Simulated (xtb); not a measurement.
Energy and gradient calculation, with input and output: CH4AlClO2

The run: energy and gradient calculation of CH4AlClO2, SMILES C[O][Al]([OH])[Cl]. Method and program: GFN1-xTB (xtb 6.7.1).

The geometry was optimised with GFN2-xTB.

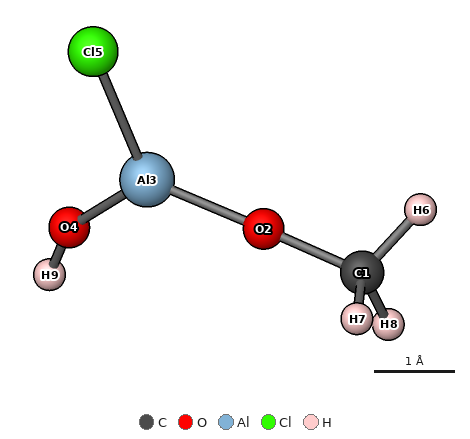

**Figure 1.** The input geometry (ball-and-stick view, seen at a tilt; atoms are numbered from 1 in the order of the input). Sticks mark near contacts. Bond lengths as drawn: Al–Cl 2.02 Å, Al–O 1.65 Å, C–H 1.09 Å, C–O 1.40 Å and H–O 0.95 Å.

## The input (mol.coord)
```
$coord
      0.132847746561     -2.948054012640     -1.417434433203  c
      0.232916303765     -0.455707454954     -0.562342810440  o
      0.295853632345      2.460933640316      0.514982494305  al
     -0.991002615372      3.379251719757      3.195128144530  o
      2.060406188202      5.158396740748     -1.544395682886  cl
     -0.305954218481     -2.981566415734     -3.435335011683  h
      1.955874097892     -3.868433783282     -1.112731213416  h
     -1.325304615449     -3.995644476813     -0.395687863509  h
     -1.888586619773      3.163518695643      4.725500169845  h
$end
```

Hardware: 1 thread of Intel Xeon @ 2.50GHz (Skylake/Cascade Lake), 160 GiB of memory available, shared host.

Launched with:
```bash
xtb mol.coord --grad --gfn1 --json | tee xtb.out
```

## Output
```
* xtb version 6.7.1
   ID    Z sym.   atoms
    1    6 c      1
    2    8 o      2, 4
    3   13 al     3
    4   17 cl     5
    5    1 h      6-9

           -------------------------------------------------
          |                Calculation Setup                |
           -------------------------------------------------

          program call               : xtb mol.coord --grad --gfn1 --json
          coordinate file            : mol.coord
          omp threads                :                     1

########################################################################
[WARNING] Please study the warnings concerning your input carefully
-1- prog_main_parseArguments: The use of '--gfn1' is discouraged, please use '--gfn 1' next time
########################################################################

           -------------------------------------------------
          |                 G F N 1 - x T B                 |
           -------------------------------------------------

      * Hamiltonian:
        H0-scaling (s, p, d)           1.850000    2.250000    2.000000
        zeta-weighting                 0.000000
      * Dispersion:
        s8                             2.400000
        a1                             0.630000
        a2                             5.000000
        s9                             0.000000
      * Repulsion:
        kExp                           1.500000
        rExp                           1.000000
      * Coulomb:
        alpha                          2.000000
        third order                    atomic
        anisotropic                    false
      * Halogen bond correction:
        rad-scale                      1.300000
        damping                        0.440000

          ...................................................
          :                      SETUP                      :
          :.................................................:
          :  # basis functions                  40          :
          :  # atomic orbitals                  38          :
          :  # shells                           20          :
          :  # electrons                        30          :
          :  # halogen bonds                     2          :
          :  max. iterations                   250          :
          :  Hamiltonian                  GFN1-xTB          :
          :  restarted?                      false          :
          :  GBSA solvation                  false          :
          :  PC potential                    false          :
          :  electronic temp.          300.0000000     K    :
          :  accuracy                    1.0000000          :
          :  -> integral cutoff          0.2500000E+02      :
          :  -> integral neglect         0.1000000E-07      :
          :  -> SCF convergence          0.1000000E-05 Eh   :
          :  -> wf. convergence          0.2000000E-04 e    :
          :  Broyden damping             0.4000000          :
          :  net charge                          0          :
          :  unpaired electrons                  0          :
          ...................................................

 iter      E             dE          RMSdq      gap      omega  full diag
   1    -19.4869504 -0.194870E+02  0.706E+00    5.36       0.0  T
   2    -19.5061813 -0.192309E-01  0.425E+00    5.24       1.0  T
   3    -19.5062708 -0.894974E-04  0.623E-01    5.00       1.0  T
   4    -19.5070320 -0.761248E-03  0.904E-02    5.06       1.0  T
   5    -19.5071015 -0.694195E-04  0.148E-02    5.04       2.3  T
   6    -19.5071036 -0.217679E-05  0.811E-03    5.05       4.1  T
   7    -19.5071038 -0.200357E-06  0.913E-04    5.06      36.5  T
   8    -19.5071038 -0.160373E-08  0.119E-04    5.06     280.3  T
   9    -19.5071038 -0.101927E-10  0.553E-05    5.06     602.4  T

   *** convergence criteria satisfied after 9 iterations ***

         #    Occupation            Energy/Eh            Energy/eV
      -------------------------------------------------------------
         1        2.0000           -0.9184017             -24.9910
       ...           ...                  ...                  ...
         9        2.0000           -0.5126586             -13.9501
        10        2.0000           -0.5103042             -13.8861
        11        2.0000           -0.4924070             -13.3991
        12        2.0000           -0.4771165             -12.9830
        13        2.0000           -0.4734270             -12.8826
        14        2.0000           -0.4485521             -12.2057
        15        2.0000           -0.4413936             -12.0109 (HOMO)
        16                         -0.2555579              -6.9541 (LUMO)
        17                         -0.1289992              -3.5102
        18                         -0.1075149              -2.9256
        19                         -0.0814926              -2.2175
        20                         -0.0726908              -1.9780
       ...                                ...                  ...
        38                          1.2118330              32.9757
      -------------------------------------------------------------
                  HL-Gap            0.1858357 Eh            5.0568 eV
             Fermi-level           -0.3484757 Eh           -9.4825 eV

 SCC (total)                   0 d,  0 h,  0 min,  0.012 sec
 SCC setup                      ...        0 min,  0.000 sec (  0.828%)
 Dispersion                     ...        0 min,  0.000 sec (  0.320%)
 classical contributions        ...        0 min,  0.000 sec (  0.183%)
 integral evaluation            ...        0 min,  0.003 sec ( 24.529%)
 iterations                     ...        0 min,  0.004 sec ( 29.783%)
 molecular gradient             ...        0 min,  0.005 sec ( 42.791%)
 printout                       ...        0 min,  0.000 sec (  1.455%)

         :::::::::::::::::::::::::::::::::::::::::::::::::::::
         ::                     SUMMARY                     ::
         :::::::::::::::::::::::::::::::::::::::::::::::::::::
         :: total energy             -19.386337832914 Eh    ::
         :: gradient norm              0.021254687504 Eh/a0 ::
         :: HOMO-LUMO gap              5.056845898621 eV    ::
         ::.................................................::
         :: SCC energy               -19.507103840836 Eh    ::
         :: -> electrostatic           0.094842286825 Eh    ::
         :: repulsion energy           0.123241708980 Eh    ::
         :: dispersion energy         -0.002475701058 Eh    ::
         :: halogen bond corr.         0.000000000000 Eh    ::
         :: add. restraining           0.000000000000 Eh    ::
         :: total charge              -0.000000000000 e     ::
         :::::::::::::::::::::::::::::::::::::::::::::::::::::

           -------------------------------------------------
          |                Property Printout                |
           -------------------------------------------------

    * Orbital Energies and Occupations

         #    Occupation            Energy/Eh            Energy/eV
      -------------------------------------------------------------
         1        2.0000           -0.9184017             -24.9910
       ...           ...                  ...                  ...
         3        2.0000           -0.7442672             -20.2525
         4        2.0000           -0.6427061             -17.4889
         5        2.0000           -0.5979179             -16.2702
         6        2.0000           -0.5678513             -15.4520
         7        2.0000           -0.5632256             -15.3261
         8        2.0000           -0.5630148             -15.3204
         9        2.0000           -0.5126586             -13.9501
        10        2.0000           -0.5103042             -13.8861
        11        2.0000           -0.4924070             -13.3991
        12        2.0000           -0.4771165             -12.9830
        13        2.0000           -0.4734270             -12.8826
        14        2.0000           -0.4485521             -12.2057
        15        2.0000           -0.4413936             -12.0109 (HOMO)
        16                         -0.2555579              -6.9541 (LUMO)
        17                         -0.1289992              -3.5102
        18                         -0.1075149              -2.9256
        19                         -0.0814926              -2.2175
        20                         -0.0726908              -1.9780
        21                         -0.0610369              -1.6609
        22                         -0.0446933              -1.2162
        23                         -0.0444035              -1.2083
        24                         -0.0440566              -1.1988
        25                         -0.0302834              -0.8241
        26                          0.0207632               0.5650
       ...                                ...                  ...
        38                          1.2118330              32.9757
      -------------------------------------------------------------
                  HL-Gap            0.1858357 Eh            5.0568 eV
             Fermi-level           -0.3484757 Eh           -9.4825 eV

  Mulliken/CM5 charges         n(s)   n(p)   n(d)
     1c     0.19704  0.07993   0.959  2.844  0.000
     2o    -0.52222 -0.59414   1.607  4.915  0.000
     3al    0.63200  0.60032   0.694  1.073  0.602
     4o    -0.60646 -0.79407   1.625  4.981  0.000
     5cl   -0.10981 -0.06007   1.869  5.248 -0.007
     6h     0.01498  0.07440   0.985  0.000  0.000
     7h     0.01586  0.07534   0.984  0.000  0.000
     8h     0.01464  0.07395   0.985  0.000  0.000
     9h     0.36398  0.54436   0.636  0.000  0.000

Wiberg/Mayer (AO) data.
largest (>0.10) Wiberg bond orders for each atom

 ---------------------------------------------------------------------------
     #   Z sym  total        # sym  WBO       # sym  WBO       # sym  WBO
 ---------------------------------------------------------------------------
     1   6 c    3.925 --     7 h    0.981     6 h    0.981     8 h    0.980
                             2 o    0.927
     2   8 o    2.157 --     3 al   1.118     1 c    0.927
     3  13 al   3.777 --     5 cl   1.374     4 o    1.213     2 o    1.118
     4   8 o    2.111 --     3 al   1.213     9 h    0.833
     5  17 cl   1.459 --     3 al   1.374
     6   1 h    1.011 --     1 c    0.981
     7   1 h    1.011 --     1 c    0.981
     8   1 h    1.010 --     1 c    0.980
     9   1 h    0.866 --     4 o    0.833
 ---------------------------------------------------------------------------

Topologies differ in total number of bonds
Writing topology from bond orders to xtbtopo.mol

 dipole moment from electron density (au)
     X       Y       Z
  -0.5203  -0.8728   0.5846  total (Debye):    2.980

           -------------------------------------------------
          | TOTAL ENERGY              -19.386337832914 Eh   |
          | GRADIENT NORM               0.021254687504 Eh/α |
          | HOMO-LUMO GAP               5.056845898621 eV   |
           -------------------------------------------------

------------------------------------------------------------------------
------------------------------------------------------------------------
 total:
 *  cpu-time:     0 d,  0 h,  0 min,  0.020 sec
 * ratio c/w:     0.996 speedup
 SCF:
 *  cpu-time:     0 d,  0 h,  0 min,  0.012 sec
 * ratio c/w:     0.998 speedup
```

## Standard error
```
normal termination of xtb
```

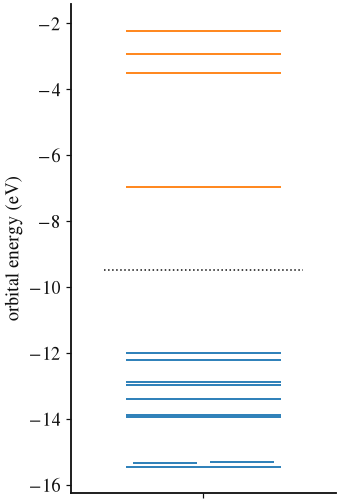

**Figure 2.** Orbital energies near the frontier; the dotted line parts filled from empty levels, and levels within 0.02 eV of each other stand side by side. Highest filled −12.01 eV, lowest empty −6.95 eV, 5.06 eV apart.

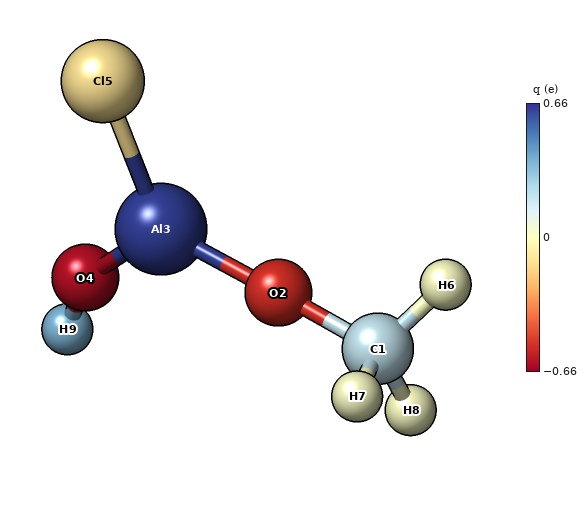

**Figure 3.** Mulliken charges, as the colour of each atom (ball-and-stick view, seen at a tilt; atoms are numbered from 1 in the order of the input). By element: C +0.20, O −0.61 to −0.52, Al +0.63, Cl −0.11 and H +0.01 to +0.36 e.

## Summary

```json
{"quantity": "outcome", "value": "converged"}
{"quantity": "electrons treated", "value": "30"}
{"quantity": "total energy", "value": "−19.386338 hartree"}
{"quantity": "dispersion energy", "value": "−0.002476 hartree"}
{"quantity": "basis functions", "value": "40"}
{"quantity": "largest force", "value": "0.524 eV/Å"}
{"quantity": "HOMO", "value": "−12.01 eV"}
{"quantity": "LUMO", "value": "−6.95 eV"}
{"quantity": "dipole moment", "value": "2.98 D"}
{"quantity": "peak memory", "value": "0.071 GiB"}
```
